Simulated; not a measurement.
# 1T-BiSBr monolayer in a perpendicular field

What dipole does a perpendicular field induce in the 1T-BiSBr monolayer, and does the gap follow? A positive field points along +c.

Main program and level: unnamed code; plane-wave DFT, LDA, built-in PAW (set soft_1); PAW set soft_1, in the first sound run; inputs show where later runs differ.

### Step 1. Set-up

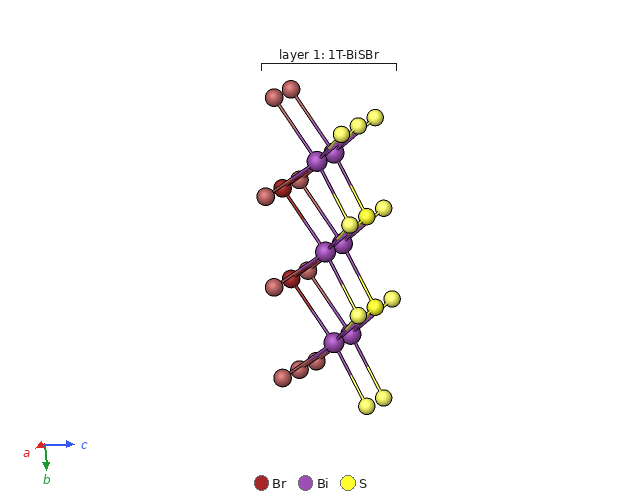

The starting structure, seen from the side, with the c axis across the page (bromine red, bismuth purple, sulfur yellow). 1×2×1 cells are drawn. Some periodic images of atoms are drawn too.

The cell holds 3 atoms: 1 Br, 1 Bi and 1 S. Cell: a = 4.156 Å, b = 4.156 Å, c = 36.800 Å, α = 90.0°, β = 90.0°, γ = 120.0°. Vacuum lies along c.

### Step 2. Relaxation

The starting cell is a guess, so the in-plane lattice and the atoms are relaxed first, with the slab cut off from its images along the normal.

File input.yaml:

```yaml
crystal:
  lattice:
    - [4.15625, 0.0, 0.0]
    - [-2.078125, 3.5994180845, 0.0]
    - [0.0, 0.0, 36.8000743248]
  atoms:
    - { symbol: Br, position: [0.6666666667, 0.3333333333, 0.4605968958] }
    - { symbol: Bi, position: [0.0, 0.0, 0.5052766157] }
    - { symbol: S, position: [0.3333333333, 0.6666666667, 0.5394031042] }
  periodic: [true, true, false]
kpoints:
  mp_grid: { grid: [12, 12, 1] }
hamiltonian:
  xc: lda
  pseudopotentials: { kind: paw, paw: { folder: soft_1 }, xc_functional: pbe }
scf:
  occupations: { method: fermi_dirac, width: 0.05 }
  convergence: { dr2_threshold: 1.0e-09 }
relax:
  f_tol: 0.004
  max_steps: 90
  cell: {}
output:
  write_potential: true
  write_density: true
  volumetric_format: npy
```

Run with:

```
> dft run input.yaml --threads 4 --pin off --max-ram 6144MiB --backend cpu --events-out ev --progress --plain --runs-dir out
```

Numbers of over 12 decimals in the logs are rounded to 6 here.

What it wrote:

```text
Warning: relax.cell: scf.convergence.dr2_threshold = 1e-9 eV is looser than the 1.8027555014e-10 eV advised for a relaxation that steers and ends on the stress (1e-10 eV for each atom of the cell: 3, times the square of relax.cell.stress_2d_tol = 0.05 N/m over 12.9 Å (the atoms' height at the walk's start and 5 Å past either face), 3.876e-2 GPa, over a crystal's default 0.05). What an SCF threshold leaves in a stress goes as its square root, and in the free energy as the threshold itself, and one threshold admits the most on a small cell: [figures from the program's tests cut] Set scf.convergence.dr2_threshold to 1.8027555014e-10 eV or tighter. [rest of the remark cut]
Engine: dft, aarch64-unknown-linux-gnu
Pseudopotentials: kind: paw
Pseudopotential: Br, paw, valence charge 7, recommended cutoff 420 eV (normal), soft_1/Br.paw
Pseudopotential: Bi, paw, valence charge 15, recommended cutoff 420 eV (normal), soft_1/Bi.paw
Pseudopotential: S, paw, valence charge 6, recommended cutoff 420 eV (normal), soft_1/S.paw
Functional definition: SPW92
  exchange = slater_x
  correlation = pw_c
Crystal: 3 atoms, lattice volume = 550.532 Å³
Basis set: ecut = 420 eV, 10629 PW (Γ)
Bands: 18, of which v1, the nominal top of the filled ones, is band 14 counted from 1 (13 counted from 0)
Symmetry: 6 space group operations
Space group: P3m1 (ITA 156), of the structure as read, at distance tolerance 8.2e-5 Å
k-points: 19 of 144 (time reversal used)
Non-local potential: Br, projectors of the file, l = 0: 2, l = 1: 2, l = 2: 2
Non-local potential: Bi, projectors of the file, l = 0: 2, l = 1: 2, l = 2: 2, l = 3: 1
Non-local potential: S, projectors of the file, l = 0: 2, l = 1: 2, l = 2: 1
PAW form: soft (Blöchl's): semilocal exchange-correlation on the pseudo side does not see the compensation charge
PAW frozen core: Br, regenerated for the run's functional, and the local potential with it (the file was generated under x = pbe(κ = 0.804, μ = 0.219515), c = pbe(β = 0.066725))
PAW frozen core: Bi, regenerated for the run's functional, and the local potential with it (the file was generated under x = pbe(κ = 0.804, μ = 0.219515), c = pbe(β = 0.066725))
PAW frozen core: S, regenerated for the run's functional, and the local potential with it (the file was generated under x = pbe(κ = 0.804, μ = 0.219515), c = pbe(β = 0.066725))
PAW one-centre angular grid: Br, 110 points (default); XC on 64 Gauss nodes
PAW one-centre angular grid: Bi, 590 points (default); XC on 64 Gauss nodes
PAW one-centre angular grid: S, 110 points (default); XC on 64 Gauss nodes
Initial density: superposition of atomic densities (neutral atoms: chi_scale 0, normalization atom)
Initial wavefunctions: pseudopotential atomic-orbital guess
Functional: x = slater, c = lda
SCF iter   1: F=—  HF=-15653.170000 eV  |F-HF|=—  |Δ(HF+E_count)|=         —  Δρ=1.40e-2  dr2=2.79e0  ethr=3.10e-3  ⟨swp⟩=16.9  Hψ=3543  notcnv=0
preconditioner: auto → Resta (q_TF=auto, 1.661 Å⁻¹)  ε∞=1.4  [insulator: Δε(μ)=1.987 eV  Ē_g=10.102 eV  σ=0.050 eV  W_gap=1.00  n_scr=18 (ndim 8)  ℏωp=6.7 eV  f_vac=0.811  D(μ)=0.00/eV (n_scr^D=0)  ε∞_Penn≈1.4  vacuum switching on, ρ_ref=7.4e-3 e/Å³]
SCF iter   2: F=—  HF=-15652.907999 eV  |F-HF|=—  |Δ(HF+E_count)|=   2.62e-1  Δρ=1.09e-2  dr2=3.99e0  ethr=3.10e-3  ⟨swp⟩=6.1  Hψ=1176  notcnv=0
SCF iter   3: F=—  HF=-15652.568573 eV  |F-HF|=—  |Δ(HF+E_count)|=   3.39e-1  Δρ=5.22e-3  dr2=9.58e-1  ethr=3.10e-3  ⟨swp⟩=5.5  Hψ=1070  notcnv=0
SCF iter   4: F=—  HF=-15652.464343 eV  |F-HF|=—  |Δ(HF+E_count)|=   1.04e-1  Δρ=2.54e-3  dr2=9.34e-2  ethr=3.10e-3  ⟨swp⟩=2.7  Hψ=554  notcnv=0
SCF iter   5: F=—  HF=-15652.449308 eV  |F-HF|=—  |Δ(HF+E_count)|=   1.50e-2  Δρ=4.94e-4  dr2=1.79e-3  ethr=3.34e-4  ⟨swp⟩=4.2  Hψ=690  notcnv=0
SCF iter   6: F=—  HF=-15652.449921 eV  |F-HF|=—  |Δ(HF+E_count)|=   6.13e-4  Δρ=2.50e-4  dr2=1.10e-3  ethr=6.40e-6  ⟨swp⟩=3.1  Hψ=782  notcnv=0
SCF iter   7: F=—  HF=-15652.449762 eV  |F-HF|=—  |Δ(HF+E_count)|=   1.59e-4  Δρ=9.86e-5  dr2=7.22e-5  ethr=3.92e-6  ⟨swp⟩=2.1  Hψ=621  notcnv=0
SCF iter   8: F=—  HF=-15652.449738 eV  |F-HF|=—  |Δ(HF+E_count)|=   2.39e-5  Δρ=3.29e-5  dr2=1.87e-5  ethr=2.58e-7  ⟨swp⟩=3.4  Hψ=801  notcnv=0
SCF iter   9: F=—  HF=-15652.449735 eV  |F-HF|=—  |Δ(HF+E_count)|=   2.60e-6  Δρ=2.05e-5  dr2=7.22e-6  ethr=6.66e-8  ⟨swp⟩=1.6  Hψ=403  notcnv=0
SCF iter  10: F=—  HF=-15652.449737 eV  |F-HF|=—  |Δ(HF+E_count)|=   1.49e-6  Δρ=3.04e-6  dr2=1.68e-7  ethr=2.58e-8  ⟨swp⟩=2.7  Hψ=645  notcnv=0
SCF iter  11: F=—  HF=-15652.449559 eV  |F-HF|=—  |Δ(HF+E_count)|=   1.78e-4  Δρ=1.16e-6  dr2=1.19e-8  ethr=6.01e-10  ⟨swp⟩=3.0  Hψ=713  notcnv=0
SCF iter  12: F=-15652.449559 eV  HF=-15652.449559 eV  |F-HF|=8.73e-10  |Δ(HF+E_count)|=   2.90e-9  Δρ=2.86e-7  dr2=9.33e-10  ethr=3.57e-12  ⟨swp⟩=11.6  Hψ=3572  notcnv=0
SCF 1 converged in 12 iterations: F = -15652.449559 eV  dr2 = 9.33e-10
  greatest PAW one-centre occupation: 0.990 electrons in one spin orbital (limit 2), on the Bi atom at site 1 (counted from 0), in its partial waves of l = 2
relax step   1: F+E_penalty+E_count = -15652.44955914 eV  Δ(F+E_penalty+E_count) = +0.000e0 eV  max|allowed force component| = 9.960e-1 eV/Å  Δτ_max = 0.0000 Å  P = +0.203 N/m  Ω = 550.532 Å³  fix = [c, alpha, beta]  reactions: c +0.000 N/m  (12 SCF iters, accepted)
Crystal: 3 atoms, lattice volume = 545.001 Å³
Basis set: ecut = 420 eV, 10515 PW (Γ)
Initial density: handed on by an earlier stage of this run
Initial wavefunctions: those handed on with the density
iter 1 solved again at ethr=9.20e-4 eV; its pass at ethr=3.10e-3 eV (dr2=2.58e-1 eV) is discarded
SCF iter   1: F=—  HF=-15652.604592 eV  |F-HF|=—  |Δ(HF+E_count)|=         —  Δρ=2.49e-3  dr2=2.73e-1  ethr=9.20e-4  ⟨swp⟩=1.8  Hψ=2945  notcnv=0
eigensolver tolerance schedule calibrated: the retry pair's looser diagonalisation under-reported the residual by θ = 0.06 (0.11/decade); ethr = c·dr2/N_el runs at the constant in force after the calibration composes with the one it found (an armed cap, an earlier calibration), c = 8.9e-2
preconditioner: auto → Resta (q_TF=auto, 1.663 Å⁻¹)  ε∞=1.5  [insulator: Δε(μ)=1.436 eV  Ē_g=9.426 eV  σ=0.050 eV  W_gap=1.00  n_scr=18 (ndim 8)  ℏωp=6.7 eV  f_vac=0.805  D(μ)=0.00/eV (n_scr^D=0)  ε∞_Penn≈1.5  vacuum switching on, ρ_ref=6.4e-3 e/Å³]
SCF iter   2: F=—  HF=-15652.689088 eV  |F-HF|=—  |Δ(HF+E_count)|=   8.45e-2  Δρ=5.13e-3  dr2=1.23e0  ethr=8.64e-4  ⟨swp⟩=5.7  Hψ=1037  notcnv=0  recentre
SCF iter   3: F=—  HF=-15652.569438 eV  |F-HF|=—  |Δ(HF+E_count)|=   1.20e-1  Δρ=1.19e-3  dr2=3.18e-2  ethr=8.64e-4  ⟨swp⟩=5.2  Hψ=1015  notcnv=0
[...]
SCF iter   6: F=—  HF=-15652.602395 eV  |F-HF|=—  |Δ(HF+E_count)|=   2.51e-7  Δρ=1.99e-5  dr2=3.03e-6  ethr=2.66e-8  ⟨swp⟩=2.8  Hψ=715  notcnv=0
SCF iter   7: F=—  HF=-15652.602219 eV  |F-HF|=—  |Δ(HF+E_count)|=   1.75e-4  Δρ=6.22e-6  dr2=2.93e-7  ethr=1.08e-8  ⟨swp⟩=3.2  Hψ=668  notcnv=0
SCF iter   8: F=—  HF=-15652.602219 eV  |F-HF|=—  |Δ(HF+E_count)|=   1.38e-8  Δρ=1.11e-6  dr2=9.39e-9  ethr=1.05e-9  ⟨swp⟩=2.9  Hψ=726  notcnv=0
SCF iter   9: F=-15652.602219 eV  HF=-15652.602219 eV  |F-HF|=1.46e-11  |Δ(HF+E_count)|=   7.93e-8  Δρ=2.84e-7  dr2=4.46e-10  ethr=3.57e-12  ⟨swp⟩=10.5  Hψ=3189  notcnv=0
SCF 3 converged in 9 iterations: F = -15652.602219 eV  dr2 = 4.46e-10
relax step   3: F+E_penalty+E_count = -15652.60221927 eV  Δ(F+E_penalty+E_count) = -3.847e-2 eV  max|allowed force component| = 6.944e-2 eV/Å  Δτ_max = 0.0219 Å  P = -1.075 N/m  Ω = 529.025 Å³  energy of the carried Pulay correction = +4.339e-4 eV  fix = [c, alpha, beta]  reactions: c +0.000 N/m  (9 SCF iters, accepted)
[...]
relax step   4: F+E_penalty+E_count = -15652.62086881 eV  Δ(F+E_penalty+E_count) = -1.865e-2 eV  max|allowed force component| = 2.022e-2 eV/Å  Δτ_max = 0.0407 Å  P = +0.139 N/m  Ω = 505.296 Å³  energy of the carried Pulay correction = +9.332e-4 eV  fix = [c, alpha, beta]  reactions: c +0.000 N/m  (9 SCF iters, accepted)
[...]
relax step   5: F+E_penalty+E_count = -15652.62102103 eV  Δ(F+E_penalty+E_count) = -1.522e-4 eV  max|allowed force component| = 1.032e-2 eV/Å  Δτ_max = 0.0005 Å  P = -0.016 N/m  Ω = 507.240 Å³  energy of the carried Pulay correction = +8.914e-4 eV  fix = [c, alpha, beta]  reactions: c -0.000 N/m  (9 SCF iters, accepted)
[...]
relax step   6: F+E_penalty+E_count = -15652.62102635 eV  Δ(F+E_penalty+E_count) = -5.315e-6 eV  max|allowed force component| = 5.003e-3 eV/Å  Δτ_max = 0.0012 Å  P = +0.000 N/m  Ω = 507.252 Å³  energy of the carried Pulay correction = +8.912e-4 eV  fix = [c, alpha, beta]  reactions: c +0.000 N/m  (7 SCF iters, accepted)
[...]
relax step   7: F+E_penalty+E_count = -15652.62102956 eV  Δ(F+E_penalty+E_count) = -3.210e-6 eV  max|allowed force component| = 4.553e-5 eV/Å  Δτ_max = 0.0005 Å  P = -0.000 N/m  Ω = 507.171 Å³  energy of the carried Pulay correction = +8.929e-4 eV  fix = [c, alpha, beta]  reactions: c -0.000 N/m  (5 SCF iters, accepted)
Initial wavefunctions: pseudopotential atomic-orbital guess (no wavefunctions were taken with the density)
iter 1 solved again at ethr=2.35e-6 eV; its pass at ethr=3.10e-3 eV (dr2=6.58e-4 eV) is discarded
SCF iter   1: F=—  HF=-15652.620278 eV  |F-HF|=—  |Δ(HF+E_count)|=         —  Δρ=3.05e-5  dr2=6.06e-7  ethr=2.35e-6  ⟨swp⟩=4.9  Hψ=5082  notcnv=0
eigensolver tolerance schedule: the retry pair's looser diagonalisation over-reported the residual by 1084.78 of it (diagonalisation noise at 4.64 of the residual, at the tolerance the schedule requests for it); recorded, not acted on — ethr = c·dr2/N_el stays at c = 1.0e-1
SCF iter   2: F=—  HF=-15652.620263 eV  |F-HF|=—  |Δ(HF+E_count)|=   1.53e-5  Δρ=1.56e-5  dr2=2.35e-7  ethr=2.16e-9  ⟨swp⟩=4.7  Hψ=1071  notcnv=0
SCF iter   3: F=—  HF=-15652.620263 eV  |F-HF|=—  |Δ(HF+E_count)|=   1.69e-7  Δρ=6.24e-6  dr2=3.98e-7  ethr=8.38e-10  ⟨swp⟩=3.4  Hψ=700  notcnv=0
SCF iter   4: F=—  HF=-15652.620263 eV  |F-HF|=—  |Δ(HF+E_count)|=   3.72e-8  Δρ=3.39e-6  dr2=5.17e-7  ethr=8.38e-10  ⟨swp⟩=2.9  Hψ=576  notcnv=0
SCF iter   5: F=—  HF=-15652.620263 eV  |F-HF|=—  |Δ(HF+E_count)|=   4.67e-8  Δρ=1.41e-6  dr2=7.18e-8  ethr=8.38e-10  ⟨swp⟩=1.4  Hψ=358  notcnv=0
SCF iter   6: F=—  HF=-15652.620263 eV  |F-HF|=—  |Δ(HF+E_count)|=   6.80e-9  Δρ=4.36e-7  dr2=2.91e-9  ethr=2.56e-10  ⟨swp⟩=2.2  Hψ=482  notcnv=0
SCF iter   7: F=-15652.620263 eV  HF=-15652.620263 eV  |F-HF|=1.64e-11  |Δ(HF+E_count)|=  2.29e-10  Δρ=8.14e-8  dr2=3.38e-11  ethr=3.57e-12  ⟨swp⟩=13.7  Hψ=3485  notcnv=0
SCF 8 converged in 7 iterations: F = -15652.620263 eV  dr2 = 3.38e-11
relax step   8: F+E_penalty+E_count = -15652.62026321 eV  Δ(F+E_penalty+E_count) = +7.663e-4 eV  max|allowed force component| = 6.066e-5 eV/Å  Δτ_max = 0.0000 Å  P = -0.003 N/m  Ω = 507.171 Å³  fix = [c, alpha, beta]  reactions: c -0.000 N/m  stress off target by 3.00e-3 N/m on what of the cell is left free  SCF on the basis re-selected at this cell (its energy is not comparable with the rows above)  (7 SCF iters)
basis re-selected at this cell: Δ(F+E_penalty+E_count) = +7.663e-4 eV, ΔP = -0.003 N/m vs the last step (what re-selecting the basis moved, of the pressure what is left beyond the Pulay correction that the steps carried, after the strain that the cell walked since its last selection, with what the two solves' SCF thresholds leave and, on support functions, any second-order correction that the steps lacked; it is no measure of the basis error at this ecutwfc). The dense FFT grid was sized anew with the basis: this SCF ran on 27×27×250 points, the steps before it on 30×30×250, so part of this shift can come from that change (see relax.cell in the input reference). [rest of the remark cut]
WARN: The output density's exchange-correlation potential varies sharply where the density is thin. Do not read a vacuum level from v_tot or v_xc, or from such a field of the output density. On a cell that repeats whose density bears no net charge and no dipole along the vacuum's axis use v_es (v_loc + v_h of the components); under efield.dipole_correction with no amplitude use v_es + v_field, which holds any externa [...]
SCF converged after 7 iterations
Free energy (F): -15652.620263 eV
Harris-Foulkes:  -15652.620263 eV  (|F-HF|=1.64e-11)
Internal energy: -15652.620263 eV  (E = F + TS)
E sigma→0 (E₀):  -15652.620263 eV
Fermi energy:    -5.771881 eV
--- Per-component energies (eV) ---
  E_band       = -504.378851
  E_kinetic    = 489.940873
  E_local      = -41535.994273  (includes V_loc(G=0)·N_el)
  E_nonlocal   = 502.701648
  E_hartree    = 20336.880147
  E_xc         = -434.370280
  E_vxc        = -324.647778  (∫ρ·V_xc dr)
  E_paw        = -13153.136493  (= ΣΔE_a)
  E_vpaw       = -310.139653  (= ΣTr[D̂ρ^β])
  E_aug_tail   = 0.000206  (compensation charges beyond the density's cutoff)
  E_ewald      = 18141.003021
  E_core_change = 0.354888  (= ΣΔE_core)
  E_smearing   = -0.000000  (= −TS)
  E_closure    = 0.000000  (closes the sum)
  Σ components = -15652.620263   (vs F -15652.620263, Δ=0.00e0)
--- Forces (eV/Å), atoms counted from 1 ---
  atom   1  Br     0.00000000    -0.00000000     0.00013835
  atom   2  Bi     0.00000000    -0.00000000     0.00002286
  atom   3  S      0.00000000     0.00000000     0.00007187
  max |Σ_I F_I| component: 2.33e-4 eV/Å
--- 2D stress c σ (N/m, compression-positive) ---
       -0.003000       0.000000       0.000000
       -0.000000      -0.003000       0.000000
        0.000000       0.000000      -0.000000
  P = ½ c Tr σ = -0.0030 N/m
--- Band table (eV; the first three rows and the last of 19) ---
  k-point 0: bands = [... 10 lower, -8.1144, -7.6592, -7.6592, -7.1372, -4.9969, -3.5631, -3.5631, -0.6072]
  k-point 1: bands = [... 10 lower, -8.2561, -7.9164, -7.6437, -6.8799, -4.6969, -3.6423, -3.4453, -0.4506]
  k-point 2: bands = [... 10 lower, -8.5622, -8.0991, -7.6578, -6.7105, -4.3399, -3.4160, -3.1636, -0.2840]
  k-point 18: bands = [... 10 lower, -10.0839, -8.2568, -8.0347, -7.0469, -3.0633, -2.7111, -2.1275, 1.0767]
  the weakly bound empty levels are not read free of the cell's end (no_gap_told)
--- Relaxed structure (7 steps of the walk, 7 accepted, 1 SCFs on fresh bases) ---
  F+E_penalty+E_count = -15652.62026321 eV   max|allowed force component| = 6.066e-5 eV/Å   (the final SCF, on the basis selected at the relaxed cell)
  cell:  # Å, volume = 507.1711 Å³
    - [3.989216, -1.2362977963306221e-17, 0]
    - [-1.994608, 3.454763, 0]
    - [0, 0, 36.8000743248]
  atoms:
    - { symbol: Br, position: [0.666667, 0.333333, 0.454096] }
    - { symbol: Bi, position: [0, 0, 0.506490] }
    - { symbol: S, position: [0.333333, 0.666667, 0.544690] }
```

Wall time 36 s (4 threads of Arm Neoverse V2, shared host); peak memory 0.73 GiB.

Step by step:

| step | energy less that of the first step (eV) | largest force component (eV/Å) | volume (Å³) |
| --- | --- | --- | --- |
| 1 | 0.0000 | 0.9960 | 550.53 |
| 2 | -0.1142 | 0.2179 | 545.00 |
| 3 | -0.1527 | 0.0694 | 529.02 |
| 4 | -0.1713 | 0.0202 | 505.30 |
| 5 | -0.1715 | 0.0103 | 507.24 |
| 6 | -0.1715 | 0.0050 | 507.25 |
| 7 | -0.1715 | 0.0000 | 507.17 |
| 8* | -0.1707 | 0.0001 | 507.17 |

Relaxation steps marked * repeat the geometry before them on a plane-wave basis chosen anew for their cell, so energy and pressure can jump there.

The run keeps the 6 symmetry operations that it works with, so distortions that break them were not tested.

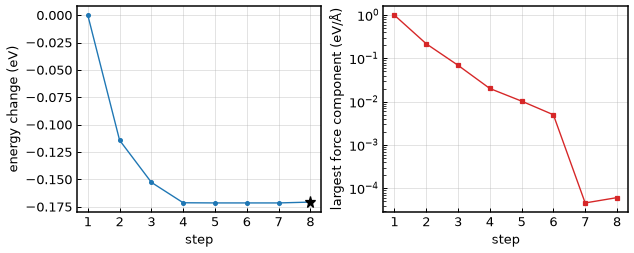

Energy and largest force along the relaxation. Stars mark steps on a basis chosen anew.

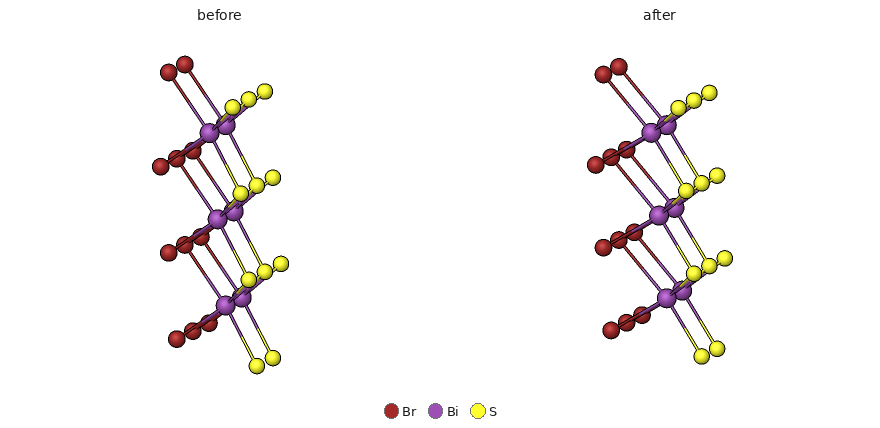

The structure before and after the relaxation, drawn at the same scale.

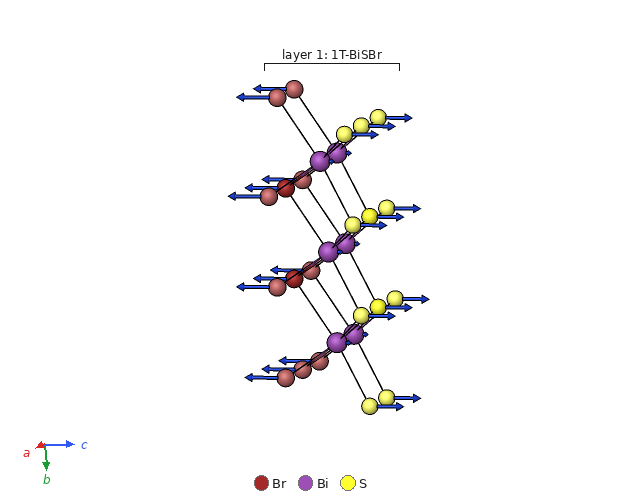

Displacements in the relaxation, exaggerated, measured against the changing cell; the longest in the cell stands for 0.24 Å. 1×2×1 cells are drawn. Some periodic images of atoms are drawn too.

| cell as run | before | after | change |
| --- | --- | --- | --- |
| a (Å) | 4.156 | 3.989 | -4.0 % |
| b (Å) | 4.156 | 3.989 | -4.0 % |

The atoms that moved most (Å, along periodic axes as changes of fractional coordinates times the final cell, across vacuum about the mean position):

| atom | dx | dy | dz | length |
| --- | --- | --- | --- | --- |
| Br1 | 0.000 | 0.000 | -0.239 | 0.239 |
| S3 | 0.000 | 0.000 | 0.195 | 0.195 |
| Bi2 | 0.000 | 0.000 | 0.045 | 0.045 |

The relaxed structure:

```xyz
3
Lattice="3.9892 0.0000 0.0000 -1.9946 3.4548 0.0000 0.0000 0.0000 36.8001" Properties=species:S:1:pos:R:3
Br    1.9946    1.1516   16.7108
Bi    0.0000    0.0000   18.6389
S     0.0000    2.3032   20.0446
```

The lattice constant a goes from 4.156 to 3.989 Å.

[end of part 1 of 4]

[Logs are printed without paths, hosts, clocks, repeated set-up lines and the standing remarks that a program may print on its own settings, such as how far it seeks lower states.]

[Hosts, paths, dates, database ids (printed as entryN), source tags and the programs' standing remarks are cut or masked in the printed files.]

[Maps of the electrostatic potential energy from the program leave out the sawtooth potential of an applied field or a dipole correction, so their vacuum need not be flat; planar profiles and work functions include it.]
